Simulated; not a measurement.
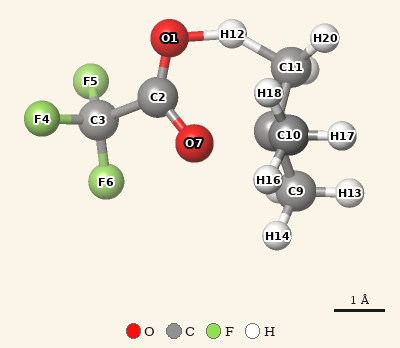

Starting structure of C6H9F3O2. The picture is a ball-and-stick view, seen at a tilt.

The reaction that was planned forms O1–H12 and breaks O7–C8, C11–H12 (atoms numbered from 1 in input order).

Theory: RKS PBE0-D4/def2-SVP.

Input
```yaml
crystal:
  periodic: [false, false, false]
  atoms:
    - {symbol: O, position_ang: [0.298100, -0.353800, 2.115600]}
    - {symbol: C, position_ang: [0.538100, 0.621900, 1.402400]}
    - {symbol: C, position_ang: [1.742700, 1.549800, 1.758800]}
    - {symbol: F, position_ang: [1.406100, 2.469800, 2.670500]}
    - {symbol: F, position_ang: [2.757300, 0.839500, 2.261900]}
    - {symbol: F, position_ang: [2.200500, 2.200600, 0.685800]}
    - {symbol: O, position_ang: [-0.020300, 0.875900, 0.286500]}
    - {symbol: C, position_ang: [-0.546800, -0.385700, -0.633000]}
    - {symbol: C, position_ang: [0.145300, -0.022200, -1.931700]}
    - {symbol: C, position_ang: [-2.044200, -0.162700, -0.666000]}
    - {symbol: C, position_ang: [-0.139300, -1.671900, -0.034600]}
    - {symbol: H, position_ang: [0.110100, -1.323200, 1.284300]}
    - {symbol: H, position_ang: [-0.165100, -0.728100, -2.699700]}
    - {symbol: H, position_ang: [-0.123700, 0.984100, -2.242300]}
    - {symbol: H, position_ang: [1.226100, -0.077200, -1.822600]}
    - {symbol: H, position_ang: [-2.272500, 0.860500, -0.956400]}
    - {symbol: H, position_ang: [-2.488000, -0.843700, -1.389400]}
    - {symbol: H, position_ang: [-2.477200, -0.358200, 0.313400]}
    - {symbol: H, position_ang: [0.785800, -2.075400, -0.420200]}
    - {symbol: H, position_ang: [-0.933100, -2.400000, 0.016800]}
basis:
  gaussian: {orbitals: def2-SVP}
hamiltonian: {xc: pbe0, dispersion: d4}
relax: {f_tol: 0.08, max_steps: 120, escape_saddle: false, constraints: [{distance: [0, 11]}, {distance: [6, 7]}, {distance: [10, 11]}]}
```

### Where does the constrained relaxation end?

The largest move after the best rigid fit is that of F5, 0.66 Å. Largest moves by element: F 0.66 Å, O 0.50 Å, H 0.50 Å, C 0.32 Å. Near-neighbour distances that change, for instance: C11–H19 1.080 → 1.099 Å, C2–C3 1.562 → 1.545 Å, C8–C11 1.476 → 1.490 Å, C3–F5 1.337 → 1.323 Å. Among the angles between lasting bonds that change: H12–C11–H19 106.2° → 112.4°, H12–C11–H20 104.9° → 110.3°, C8–C11–H12 102.5° → 98.6°. Among other motions, groups turn about O1–C2 by about 25°. The optimiser took 9 steps. The run took about 21 s of wall time on a shared GPU.

Final geometry:

```xyz
20

O     0.4980   -0.4575    2.0278
C     0.7566    0.5088    1.3156
C     1.5870    1.6669    1.9113
F     0.7670    2.4781    2.5788
F     2.4929    1.1949    2.7527
F     2.1989    2.3703    0.9699
O     0.4128    0.6995    0.1016
C    -0.4490   -0.4433   -0.7143
C     0.0478   -0.1753   -2.1120
C    -1.8674    0.0153   -0.4742
C    -0.1306   -1.7733   -0.1232
H     0.1649   -1.3601    1.1673
H    -0.4911   -0.8423   -2.8015
H    -0.1233    0.8668   -2.4185
H     1.1201   -0.4001   -2.1897
H    -2.0005    1.0711   -0.7478
H    -2.5435   -0.5947   -1.0916
H    -2.1510   -0.1269    0.5782
H     0.7219   -2.2682   -0.6091
H    -1.0115   -2.4298   -0.1211
```

The end point in the same view:

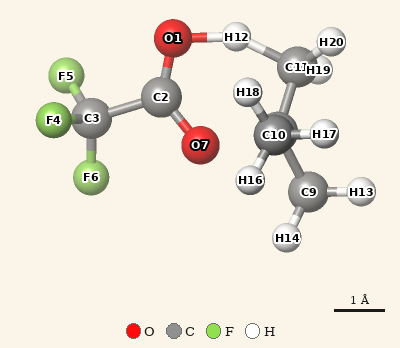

Hardware used: one NVIDIA H100 GPU, with 4 threads (processor not recorded). The GPU was shared with other jobs. The program was a development build.
